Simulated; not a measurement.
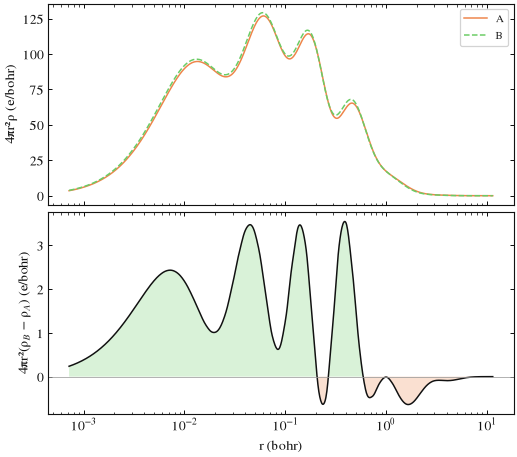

Two nuclei with the same 69 electrons, [Xe] 4f14 6s1 (high spin), were computed: Lu²⁺; Yb⁺. All numbers are computed, not measured: scalar-relativistic Kohn-Sham, LDA (Slater exchange, VWN5 correlation), spin-polarised, spherical densities, finite nucleus (the in-house radial solver).

The plot shows both radial densities and the radial density of run B less that of run A; on the logarithmic r axis, areas aren't charges.

Assign A and B and describe the change of the density.

Answer. A is Yb⁺; B is Lu²⁺. B holds 1.1 electrons more than A where the difference is positive (most at r = 0.39 bohr) and 1.1 electrons fewer where it is negative (most at r = 1.7 bohr), with no net change. The larger nuclear charge draws every shell in.

Time and hardware: of two timed runs behind this, the shorter took 7 s of wall time and the longer 16 s, on one thread (processor not recorded).
